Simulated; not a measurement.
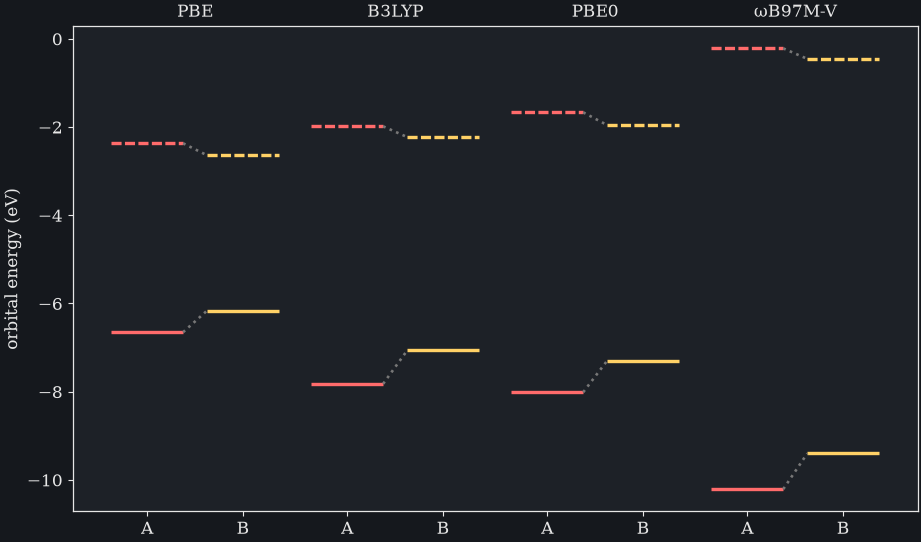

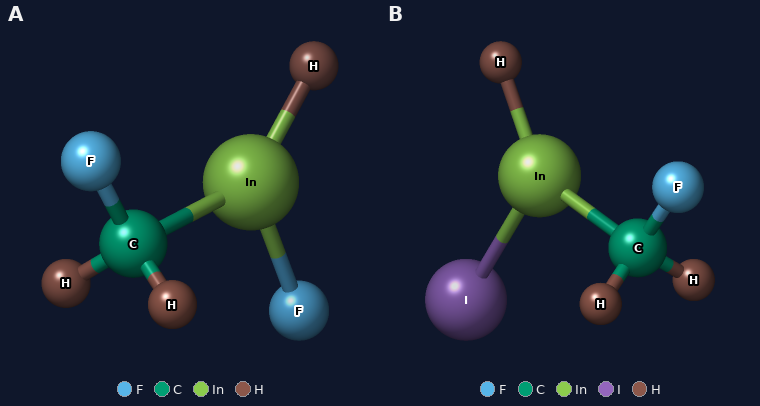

One change: A, CH₃F₂In (SMILES F[CH2][InH][F]), becomes B, CH₃FIIn (SMILES F[CH2][InH][I]). F on In is replaced by I. HOMO (solid) and LUMO (dashed) computed in def2-TZVPP at PBE0-D4/def2-TZVP geometries, both minima by their frequencies, gas phase.

Q: What does the change do to HOMO and LUMO?

A: PBE: the HOMO rises by 0.49 eV, the LUMO falls by 0.27 eV, and the separation goes from 4.28 to 3.52 eV. B3LYP: the HOMO rises by 0.76 eV, the LUMO falls by 0.24 eV, and the separation goes from 5.84 to 4.84 eV. PBE0: the HOMO rises by 0.72 eV, the LUMO falls by 0.29 eV, and the separation goes from 6.35 to 5.34 eV. ωB97M-V: the HOMO rises by 0.81 eV, the LUMO falls by 0.24 eV, and the separation goes from 9.99 to 8.95 eV.

Q: Do the functionals agree on the effect?

A: They agree on the direction for both levels; the HOMO shift lies between 0.49 and 0.81 eV and the LUMO shift between −0.29 and −0.24 eV, while the separations themselves differ by up to 5.7 eV between functionals.

Caveats: core potentials past krypton; spin-orbit coupling is left out, and with In and I it can shift these values; one conformer of each flexible molecule.
